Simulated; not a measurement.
**1T-HgBr2 bilayer (AB) in a perpendicular field**

What dipole does a perpendicular field induce in the 1T-HgBr2 bilayer (AB), and does the gap follow? A positive field points along +c.

Calculated with an electronic-structure code; plane-wave DFT, LDA, built-in PAW, in the first sound run; inputs show where later runs differ.

**1. The structure**

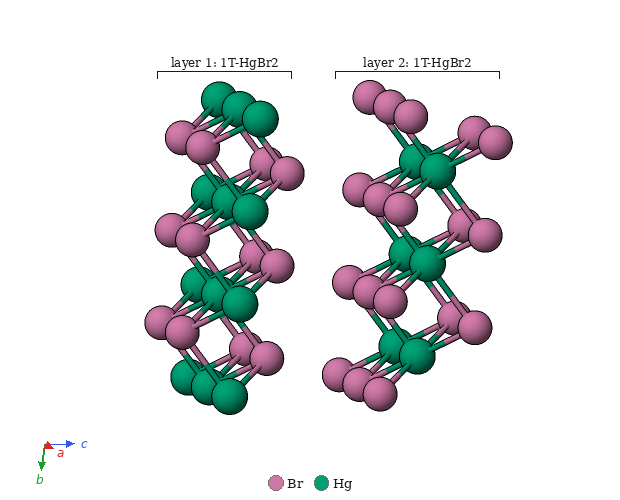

The starting structure, seen from the side, with the c axis across the page (bromine pink, mercury teal). 2×3×1 cells are drawn. Bonds to atoms that aren't drawn are left out. Some periodic images of atoms are drawn too.

The cell holds 6 atoms: 4 Br and 2 Hg. Its edges and angles: a = 3.444 Å, b = 3.444 Å, c = 49.189 Å, α = 90.0°, β = 90.0°, γ = 120.0°. Regions: layer 1: 1T-HgBr2, 3 atoms (2 Br and 1 Hg); layer 2: 1T-HgBr2, 3 atoms (2 Br and 1 Hg). Vacuum lies along c.

**2. Relaxing the slab**

The starting cell is a guess, so the in-plane lattice and the atoms are relaxed first, with the slab cut off from its images along the normal.

File input.yaml:

```yaml
crystal:
  lattice:
    - [3.443864, 0.0, 0.0]
    - [-1.721932, 2.9824737112, 0.0]
    - [0.0, 0.0, 49.1886687809]
  atoms:
    - { symbol: Br, position: [0.6666666667, 0.3333333333, 0.4076142026] }
    - { symbol: Hg, position: [0.0, 0.0, 0.4375431929] }
    - { symbol: Br, position: [0.3333333333, 0.6666666667, 0.4674721833] }
    - { symbol: Br, position: [0.0, 0.0, 0.5325278167] }
    - { symbol: Hg, position: [0.3333333333, 0.6666666667, 0.5624568071] }
    - { symbol: Br, position: [0.6666666667, 0.3333333333, 0.5923857974] }
  periodic: [true, true, false]
kpoints:
  mp_grid: { grid: [12, 12, 1] }
hamiltonian:
  xc: lda
scf:
  occupations: { method: fermi_dirac, width: 0.05 }
  convergence: { dr2_threshold: 1.0e-09 }
relax:
  f_tol: 0.004
  max_steps: 90
  cell: {}
output:
  write_potential: true
  write_density: true
  volumetric_format: npy
```

Run with:

```console
dft run input.yaml --threads 4 --pin off --max-ram 12288MiB --backend cpu --events-out ev --progress --plain --runs-dir out
```

Numbers of over 12 decimals in the logs are rounded to 6 here.

The program printed:

```text
Warning: relax.cell: scf.convergence.dr2_threshold = 1e-9 eV is looser than the 1.64664494761e-10 eV advised for a relaxation that steers and ends on the stress (1e-10 eV for each atom of the cell: 6, times the square of relax.cell.stress_2d_tol = 0.05 N/m over 19.1 Å (the atoms' height at the walk's start and 5 Å past either face), 2.619e-2 GPa, over a crystal's default 0.05). What an SCF threshold leaves in a stress goes as its square root, and in the free energy as the threshold itself, and one threshold admits the most on a small cell: [figures from the program's tests cut] Set scf.convergence.dr2_threshold to 1.64664494761e-10 eV or tighter. [rest of the remark cut]
Engine: dft, aarch64-unknown-linux-gnu
Pseudopotentials: kind: paw
Pseudopotential: Br, paw, valence charge 7, recommended cutoff 420 eV (normal), Br.paw
Pseudopotential: Hg, paw, valence charge 20, recommended cutoff 420 eV (normal), Hg.paw
Functional definition: SPW92
  exchange = slater_x
  correlation = pw_c
Crystal: 6 atoms, lattice volume = 505.228 Å³
Basis set: ecut = 420 eV, 9813 PW (Γ)
Bands: 41, of which v1, the nominal top of the filled ones, is band 34 counted from 1 (33 counted from 0)
Symmetry: 12 space group operations
Space group: P-3m1 (ITA 164), of the structure as read, at distance tolerance 8.0e-5 Å
k-points: 19 of 144
Non-local potential: Br, projectors of the file, l = 0: 2, l = 1: 2, l = 2: 2
Non-local potential: Hg, projectors of the file, l = 0: 3, l = 1: 2, l = 2: 2, l = 3: 1
PAW form: soft (Blöchl's): semilocal exchange-correlation on the pseudo side does not see the compensation charge
PAW frozen core: Br, regenerated for the run's functional, and the local potential with it (the file was generated under x = pbe(κ = 0.804, μ = 0.219515), c = pbe(β = 0.066725))
PAW frozen core: Hg, regenerated for the run's functional, and the local potential with it (the file was generated under x = pbe(κ = 0.804, μ = 0.219515), c = pbe(β = 0.066725))
PAW one-centre angular grid: Br, 110 points (default); XC on 64 Gauss nodes
PAW one-centre angular grid: Hg, 590 points (default); XC on 64 Gauss nodes
Initial density: superposition of atomic densities (neutral atoms: chi_scale 0, normalization atom), corrected by the library's trained network
Initial wavefunctions: pseudopotential atomic-orbital guess
Functional: x = slater, c = lda
SCF iter   1: F=—  HF=-37817.996924 eV  |F-HF|=—  |Δ(HF+E_count)|=         —  Δρ=3.10e-3  dr2=3.81e-2  ethr=1.77e-3  ⟨swp⟩=20.8  Hψ=6882  notcnv=0  defer=9
preconditioner: auto → Resta (q_TF=auto, 1.953 Å⁻¹)  ε∞=1.9  [insulator: Δε(μ)=1.854 eV  Ē_g=12.277 eV  σ=0.050 eV  W_gap=1.00  n_scr=30 (ndim 8)  ℏωp=11.9 eV  f_vac=0.740  D(μ)=0.00/eV (n_scr^D=0)  ε∞_Penn≈1.9  vacuum switching on, ρ_ref=1.1e-2 e/Å³]
SCF iter   2: F=—  HF=-37817.994393 eV  |F-HF|=—  |Δ(HF+E_count)|=   2.53e-3  Δρ=1.40e-3  dr2=1.04e-2  ethr=5.61e-5  ⟨swp⟩=3.9  Hψ=2251  notcnv=0  defer=42
SCF iter   3: F=—  HF=-37817.993520 eV  |F-HF|=—  |Δ(HF+E_count)|=   8.73e-4  Δρ=7.44e-4  dr2=4.86e-3  ethr=1.53e-5  ⟨swp⟩=3.3  Hψ=1532  notcnv=0  defer=42
SCF iter   4: F=—  HF=-37817.992892 eV  |F-HF|=—  |Δ(HF+E_count)|=   6.29e-4  Δρ=2.53e-4  dr2=2.96e-4  ethr=7.15e-6  ⟨swp⟩=2.8  Hψ=1230  notcnv=0  defer=42
SCF iter   5: F=—  HF=-37817.992906 eV  |F-HF|=—  |Δ(HF+E_count)|=   1.38e-5  Δρ=5.21e-5  dr2=1.24e-5  ethr=4.35e-7  ⟨swp⟩=3.4  Hψ=1703  notcnv=0  defer=42
SCF iter   6: F=—  HF=-37817.992892 eV  |F-HF|=—  |Δ(HF+E_count)|=   1.34e-5  Δρ=1.62e-5  dr2=7.44e-7  ethr=1.82e-8  ⟨swp⟩=3.4  Hψ=1760  notcnv=0  defer=42
SCF iter   7: F=—  HF=-37817.992735 eV  |F-HF|=—  |Δ(HF+E_count)|=   1.57e-4  Δρ=3.69e-6  dr2=5.00e-8  ethr=1.09e-9  ⟨swp⟩=3.2  Hψ=1677  notcnv=0  defer=42
SCF iter   8: F=—  HF=-37817.992735 eV  |F-HF|=—  |Δ(HF+E_count)|=   5.88e-8  Δρ=5.69e-7  dr2=2.40e-9  ethr=7.35e-11  ⟨swp⟩=3.5  Hψ=1704  notcnv=0  defer=42
SCF iter   9: F=-37817.992735 eV  HF=-37817.992735 eV  |F-HF|=4.73e-10  |Δ(HF+E_count)|=  7.42e-10  Δρ=1.73e-7  dr2=2.92e-10  ethr=1.47e-12  ⟨swp⟩=12.9  Hψ=7068  notcnv=0
SCF 1 converged in 9 iterations: F = -37817.992735 eV  dr2 = 2.92e-10
  greatest PAW one-centre occupation: 1.000 electrons in one spin orbital (limit 2), on the Hg atom at site 4 (counted from 0), in its partial waves of l = 0
relax step   1: F+E_penalty+E_count = -37817.99273488 eV  Δ(F+E_penalty+E_count) = +0.000e0 eV  max|allowed force component| = 4.574e0 eV/Å  Δτ_max = 0.0000 Å  P = +50.299 N/m  Ω = 505.228 Å³  fix = [c, alpha, beta]  reactions: c +0.000 N/m  (9 SCF iters, accepted)
Crystal: 6 atoms, lattice volume = 531.894 Å³
Basis set: ecut = 420 eV, 10311 PW (Γ)
Initial density: handed on by an earlier stage of this run
Initial wavefunctions: those handed on with the density
iter 1 solved again at ethr=8.15e-5 eV; its pass at ethr=3.10e-3 eV (dr2=5.54e-2 eV) is discarded
SCF iter   1: F=—  HF=-37821.298657 eV  |F-HF|=—  |Δ(HF+E_count)|=         —  Δρ=3.16e-3  dr2=5.54e-2  ethr=8.15e-5  ⟨swp⟩=4.9  Hψ=6695  notcnv=0  defer=1
preconditioner: auto → Resta (q_TF=auto, 1.936 Å⁻¹)  ε∞=2.0  [insulator: Δε(μ)=1.462 eV  Ē_g=11.416 eV  σ=0.050 eV  W_gap=1.00  n_scr=30 (ndim 8)  ℏωp=11.6 eV  f_vac=0.733  D(μ)=0.00/eV (n_scr^D=0)  ε∞_Penn≈2.0  vacuum switching on, ρ_ref=9.5e-3 e/Å³]
SCF iter   2: F=—  HF=-37821.279584 eV  |F-HF|=—  |Δ(HF+E_count)|=   1.91e-2  Δρ=1.39e-3  dr2=9.07e-3  ethr=8.15e-5  ⟨swp⟩=3.1  Hψ=1395  notcnv=0  defer=1
SCF iter   3: F=—  HF=-37821.277645 eV  |F-HF|=—  |Δ(HF+E_count)|=   1.94e-3  Δρ=5.12e-4  dr2=7.59e-3  ethr=1.33e-5  ⟨swp⟩=3.8  Hψ=1855  notcnv=0  defer=2
SCF iter   4: F=—  HF=-37821.276629 eV  |F-HF|=—  |Δ(HF+E_count)|=   1.02e-3  Δρ=2.27e-4  dr2=6.11e-4  ethr=1.12e-5  ⟨swp⟩=2.5  Hψ=1097  notcnv=0  defer=3
SCF iter   5: F=—  HF=-37821.276572 eV  |F-HF|=—  |Δ(HF+E_count)|=   5.76e-5  Δρ=6.50e-5  dr2=4.49e-5  ethr=8.99e-7  ⟨swp⟩=2.9  Hψ=1429  notcnv=0  defer=3
SCF iter   6: F=—  HF=-37821.276573 eV  |F-HF|=—  |Δ(HF+E_count)|=   1.19e-6  Δρ=1.83e-5  dr2=1.98e-6  ethr=6.60e-8  ⟨swp⟩=3.1  Hψ=1598  notcnv=0  defer=3
SCF iter   7: F=—  HF=-37821.276413 eV  |F-HF|=—  |Δ(HF+E_count)|=   1.60e-4  Δρ=5.02e-6  dr2=1.20e-7  ethr=2.92e-9  ⟨swp⟩=2.9  Hψ=1626  notcnv=0  defer=3
SCF iter   8: F=—  HF=-37821.276413 eV  |F-HF|=—  |Δ(HF+E_count)|=   3.84e-8  Δρ=1.34e-6  dr2=1.73e-8  ethr=1.76e-10  ⟨swp⟩=3.3  Hψ=1596  notcnv=0  defer=3
SCF iter   9: F=—  HF=-37821.276413 eV  |F-HF|=—  |Δ(HF+E_count)|=  1.96e-10  Δρ=5.49e-7  dr2=2.67e-9  ethr=2.55e-11  ⟨swp⟩=3.3  Hψ=1638  notcnv=0  defer=3
[...]
relax step   9: F+E_penalty+E_count = -37822.60427244 eV  Δ(F+E_penalty+E_count) = -4.165e-2 eV  max|allowed force component| = 7.636e-4 eV/Å  Δτ_max = 0.0000 Å  P = +0.845 N/m  Ω = 658.168 Å³  fix = [c, alpha, beta]  reactions: c +0.000 N/m  stress off target by 8.45e-1 N/m on what of the cell is left free  SCF on the basis re-selected at this cell (its energy is not comparable with the rows above)  (7 SCF iters)
relax step  10: F+E_penalty+E_count = -37822.61130925 eV  Δ(F+E_penalty+E_count) = -7.037e-3 eV  max|allowed force component| = 1.970e-3 eV/Å  Δτ_max = 0.0467 Å  P = +0.245 N/m  Ω = 669.144 Å³  energy of the carried Pulay correction = -5.627e-4 eV  fix = [c, alpha, beta]  reactions: c +0.000 N/m  (9 SCF iters, accepted)
relax step  11: F+E_penalty+E_count = -37822.61171883 eV  Δ(F+E_penalty+E_count) = -4.096e-4 eV  max|allowed force component| = 8.252e-3 eV/Å  Δτ_max = 0.0116 Å  P = -0.048 N/m  Ω = 673.549 Å³  energy of the carried Pulay correction = -7.946e-4 eV  fix = [c, alpha, beta]  reactions: c -0.000 N/m  (7 SCF iters, accepted)
relax step  12: F+E_penalty+E_count = -37822.61175335 eV  Δ(F+E_penalty+E_count) = -3.453e-5 eV  max|allowed force component| = 5.666e-4 eV/Å  Δτ_max = 0.0078 Å  P = +0.000 N/m  Ω = 673.610 Å³  energy of the carried Pulay correction = -7.978e-4 eV  fix = [c, alpha, beta]  reactions: c +0.000 N/m  (6 SCF iters, accepted)
iter 1 solved again at ethr=8.15e-7 eV; its pass at ethr=3.10e-3 eV (dr2=5.54e-4 eV) is discarded
SCF iter   1: F=—  HF=-37822.610056 eV  |F-HF|=—  |Δ(HF+E_count)|=         —  Δρ=9.06e-5  dr2=1.50e-6  ethr=8.15e-7  ⟨swp⟩=5.5  Hψ=9165  notcnv=0
eigensolver tolerance schedule: the retry pair's looser diagonalisation over-reported the residual by 369.33 of it (diagonalisation noise at 0.11 of the residual, at the tolerance the schedule requests for it); recorded, not acted on — ethr = c·dr2/N_el stays at c = 1.0e-1
preconditioner: auto → Resta (q_TF=auto, 1.862 Å⁻¹)  ε∞=1.9  [insulator: Δε(μ)=1.762 eV  Ē_g=10.735 eV  σ=0.050 eV  W_gap=1.00  n_scr=58 (ndim 8)  ℏωp=10.3 eV  f_vac=0.741  D(μ)=0.00/eV (n_scr^D=0)  ε∞_Penn≈1.9  vacuum switching on, ρ_ref=8.4e-3 e/Å³]
SCF iter   2: F=—  HF=-37822.611549 eV  |F-HF|=—  |Δ(HF+E_count)|=   1.49e-3  Δρ=4.54e-5  dr2=3.74e-7  ethr=2.20e-9  ⟨swp⟩=4.2  Hψ=2295  notcnv=0
SCF iter   3: F=—  HF=-37822.612454 eV  |F-HF|=—  |Δ(HF+E_count)|=   9.05e-4  Δρ=5.44e-6  dr2=1.28e-7  ethr=5.49e-10  ⟨swp⟩=3.3  Hψ=1554  notcnv=0
SCF iter   4: F=—  HF=-37822.612497 eV  |F-HF|=—  |Δ(HF+E_count)|=   4.36e-5  Δρ=1.19e-6  dr2=2.75e-8  ethr=1.88e-10  ⟨swp⟩=2.8  Hψ=1343  notcnv=0
iter 5 met the thresholds in force, and the SCF goes on: an eigenvalue changes by 6.35 meV, over its tolerance of 1.15 meV (output.eigenvalues, Limitations)
SCF iter   5: F=-37822.612503 eV  HF=-37822.612502 eV  |F-HF|=9.44e-7  |Δ(HF+E_count)|=   4.22e-6  Δρ=3.96e-7  dr2=9.52e-10  ethr=1.47e-12  ⟨swp⟩=24.1  Hψ=8223  notcnv=0
iter 6 met the thresholds in force, and the SCF goes on: an eigenvalue changes by 1.61 meV, over its tolerance of 1.10 meV (output.eigenvalues, Limitations)
SCF iter   6: F=-37822.612503 eV  HF=-37822.612502 eV  |F-HF|=1.96e-7  |Δ(HF+E_count)|=   7.48e-7  Δρ=1.35e-7  dr2=1.92e-10  ethr=1.40e-12  ⟨swp⟩=9.4  Hψ=5578  notcnv=0
Mixer restart at iter 6: flushing history
SCF iter   7: F=-37822.612503 eV  HF=-37822.612503 eV  |F-HF|=1.96e-10  |Δ(HF+E_count)|=   1.96e-7  Δρ=1.11e-7  dr2=6.50e-10  ethr=1.00e-12  ⟨swp⟩=8.5  Hψ=5387  notcnv=0
SCF 13 converged in 7 iterations: F = -37822.612503 eV  dr2 = 6.50e-10
relax step  13: F+E_penalty+E_count = -37822.61250258 eV  Δ(F+E_penalty+E_count) = -7.492e-4 eV  max|allowed force component| = 5.865e-4 eV/Å  Δτ_max = 0.0000 Å  P = -0.006 N/m  Ω = 673.610 Å³  fix = [c, alpha, beta]  reactions: c -0.000 N/m  stress off target by 6.10e-3 N/m on what of the cell is left free  SCF on the basis re-selected at this cell (its energy is not comparable with the rows above)  (7 SCF iters)
basis re-selected at this cell: Δ(F+E_penalty+E_count) = -7.492e-4 eV, ΔP = -0.007 N/m vs the last step (what re-selecting the basis moved, of the pressure what is left beyond the Pulay correction that the steps carried, after the strain that the cell walked since its last selection, with what the two solves' SCF thresholds leave and, on support functions, any second-order correction that the steps lacked; it is no m [...]
WARN: The output density's exchange-correlation potential varies sharply where the density is thin. Do not read a vacuum level from v_tot or v_xc, or from such a field of the output density. On a cell that repeats whose density bears no net charge and no dipole along the vacuum's axis use v_es (v_loc + v_h of the components); under efield.dipole_correction with no amplitude use v_es + v_field, which holds any externa [...]
SCF converged after 7 iterations
an eigenvalue changed by more than its tolerance at an iteration that met the thresholds in force, so the SCF went on 2 times, its first undamped step at iteration 6: the last check found none over its tolerance
Free energy (F): -37822.612503 eV
Harris-Foulkes:  -37822.612503 eV  (|F-HF|=1.96e-10)
Internal energy: -37822.612503 eV  (E = F + TS)
E sigma→0 (E₀):  -37822.612503 eV
Fermi energy:    -5.965095 eV
--- Per-component energies (eV) ---
  E_band       = -1933.932574
  E_kinetic    = 1740.367838
  E_local      = -270726.435818  (includes V_loc(G=0)·N_el)
  E_nonlocal   = 452.503706
  E_hartree    = 134240.325048
  E_xc         = -1478.752351
  E_vxc        = -938.391665  (∫ρ·V_xc dr)
  E_paw        = -27954.167234  (= ΣΔE_a)
  E_vpaw       = -942.619839  (= ΣTr[D̂ρ^β])
  E_aug_tail   = 0.001695  (compensation charges beyond the density's cutoff)
  E_ewald      = 125901.566383
  E_core_change = 1.978231  (= ΣΔE_core)
  E_smearing   = -0.000000  (= −TS)
  E_closure    = 0.000000  (closes the sum)
  Σ components = -37822.612503   (vs F -37822.612503, Δ=0.00e0)
--- Forces (eV/Å), atoms counted from 1 ---
  atom   1  Br     0.00000000    -0.00000000    -0.00002557
  atom   2  Hg     0.00000000    -0.00000000    -0.00018567
  atom   3  Br     0.00000000     0.00000000    -0.00058647
  atom   4  Br    -0.00000000    -0.00000000     0.00058647
  atom   5  Hg     0.00000000     0.00000000     0.00018567
  atom   6  Br     0.00000000     0.00000000     0.00002557
  max |Σ_I F_I| component: 3.70e-17 eV/Å
--- 2D stress c σ (N/m, compression-positive) ---
       -0.006097       0.000000       0.000000
        0.000000      -0.006097      -0.000000
        0.000000      -0.000000      -0.000000
  P = ½ c Tr σ = -0.0061 N/m
--- Band table (eV; the first three rows and the last of 19) ---
  k-point 0: bands = [... 30 lower, -7.0149, -7.0149, -6.9164, -6.9164, -5.1548, -4.3593, -2.2072, -2.1846, ... 3 higher]
  k-point 1: bands = [... 30 lower, -7.2114, -7.1408, -7.0502, -6.9396, -4.8850, -4.2483, -1.9254, -1.8782, ... 3 higher]
  k-point 2: bands = [... 30 lower, -7.6824, -7.3099, -7.1219, -6.9840, -4.3890, -4.0911, -1.4431, -1.2459, ... 3 higher]
  k-point 18: bands = [... 30 lower, -7.6352, -7.4931, -7.4931, -7.3476, -4.0132, -4.0132, -0.3434, -0.0004, ... 3 higher]
  the weakly bound empty levels are not read free of the cell's end (no_gap_told)
--- Relaxed structure (11 steps of the walk, 11 accepted, 2 SCFs on fresh bases) ---
  F+E_penalty+E_count = -37822.61250258 eV   max|allowed force component| = 5.865e-4 eV/Å   (the final SCF, on the basis selected at the relaxed cell)
  cell:  # Å, volume = 673.6095 Å³
    - [3.976548, 0, 0]
    - [-1.988274, 3.443792, 0]
    - [0, 0, 49.1886687809]
  atoms:
    - { symbol: Br, position: [0.666667, 0.333333, 0.406771] }
    - { symbol: Hg, position: [1.688942384435469e-18, 0, 0.438466] }
    - { symbol: Br, position: [0.333333, 0.666667, 0.470217] }
    - { symbol: Br, position: [-5.025966901466193e-18, 0, 0.529783] }
    - { symbol: Hg, position: [0.333333, 0.666667, 0.561534] }
    - { symbol: Br, position: [0.666667, 0.333333, 0.593229] }
```

Run time: 83 s. Hardware: 4 threads of Arm Neoverse V2, shared host; peak memory 1.3 GiB; 5.4 min of CPU time.

Relaxation path:

| step | energy less that of the first step (eV) | largest force component (eV/Å) | volume (Å³) |
| --- | --- | --- | --- |
| 1 | 0.0000 | 4.5741 | 505.23 |
| 2 | -3.2837 | 1.2998 | 531.89 |
| 3 | -4.2115 | 0.5275 | 583.91 |
| 4 | -4.5430 | 0.0517 | 636.80 |
| 5 | -4.5633 | 0.0890 | 666.94 |
| 6 | -4.5693 | 0.0376 | 656.96 |
| 7 | -4.5699 | 0.0043 | 657.98 |
| 8 | -4.5699 | 0.0005 | 658.17 |
| 9* | -4.6115 | 0.0008 | 658.17 |
| 10 | -4.6186 | 0.0020 | 669.14 |
| 11 | -4.6190 | 0.0083 | 673.55 |
| 12 | -4.6190 | 0.0006 | 673.61 |
| 13* | -4.6198 | 0.0006 | 673.61 |

Relaxation steps marked * repeat the geometry before them on a plane-wave basis chosen anew for their cell, so energy and pressure can jump there.

The run keeps the 12 symmetry operations that it works with, so distortions that break them were not tested.

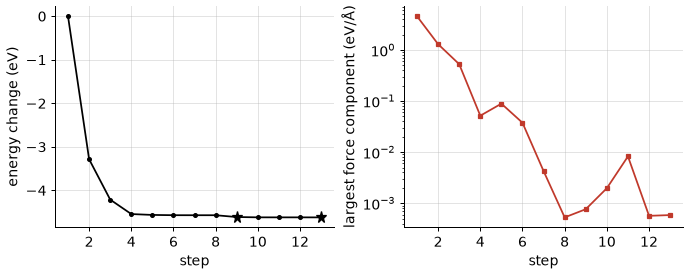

Energy and largest force along the relaxation. Stars mark steps on a basis chosen anew.

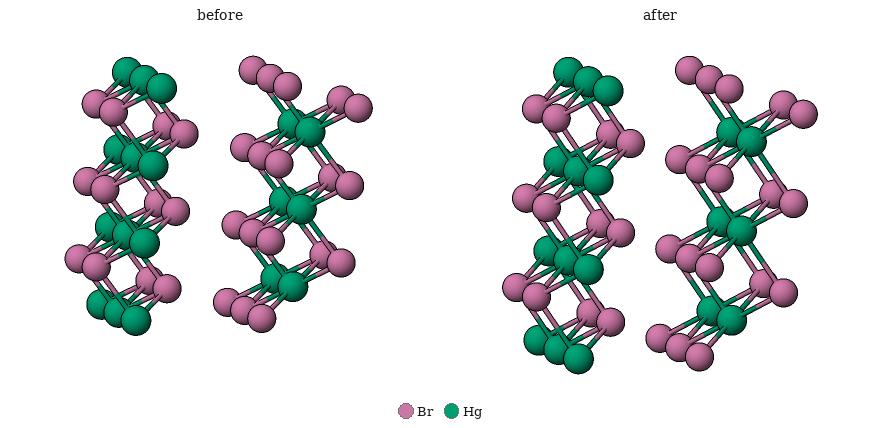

Before and after, at one scale. Bonds to atoms that aren't drawn are left out.

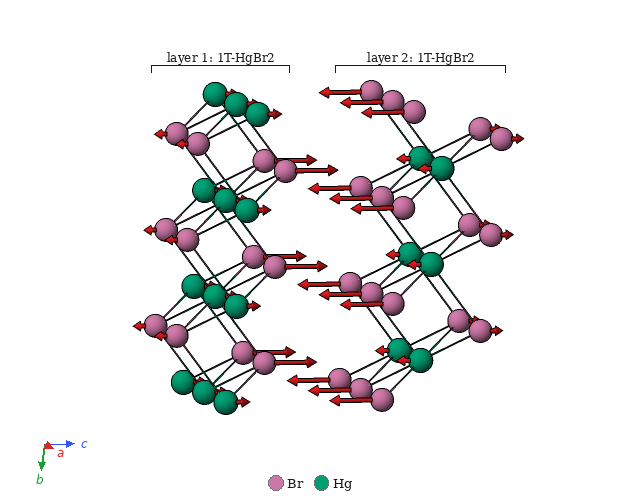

Displacements in the relaxation, exaggerated, measured against the changing cell; the longest in the cell stands for 0.14 Å. Bonds to atoms that aren't drawn are left out. 2×3×1 cells are drawn. Some periodic images of atoms are drawn too.

| cell as run | before | after | change |
| --- | --- | --- | --- |
| a (Å) | 3.444 | 3.977 | +15.5 % |
| b (Å) | 3.444 | 3.977 | +15.5 % |

The atoms that moved most (Å, along periodic axes as changes of fractional coordinates times the final cell, across vacuum about the mean position):

| atom | dx | dy | dz | length |
| --- | --- | --- | --- | --- |
| Br3 | 0.000 | 0.000 | 0.135 | 0.135 |
| Br4 | 0.000 | 0.000 | -0.135 | 0.135 |
| Hg5 | 0.000 | 0.000 | -0.045 | 0.045 |
| Hg2 | 0.000 | 0.000 | 0.045 | 0.045 |
| Br1 | 0.000 | 0.000 | -0.041 | 0.041 |
| Br6 | 0.000 | 0.000 | 0.041 | 0.041 |

The relaxed structure:

```xyz
6
Lattice="3.9765 0.0000 0.0000 -1.9883 3.4438 0.0000 0.0000 0.0000 49.1887" Properties=species:S:1:pos:R:3
Br    1.9883    1.1479   20.0085
Hg    0.0000    0.0000   21.5675
Br    0.0000    2.2959   23.1294
Br    0.0000    0.0000   26.0593
Hg    0.0000    2.2959   27.6211
Br    1.9883    1.1479   29.1801
```

The lattice constant a goes from 3.444 to 3.977 Å.

(Continued in part 2 of 4.)

[Logs are printed without paths, hosts, clocks, repeated set-up lines and the standing remarks that a program may print on its own settings, such as how far it seeks lower states.]

[Hosts, paths, dates, database ids (printed as entryN), source tags and the programs' standing remarks are cut or masked in the printed files.]

[Maps of the electrostatic potential energy from the program leave out the sawtooth potential of an applied field or a dipole correction, so their vacuum need not be flat; planar profiles and work functions include it.]
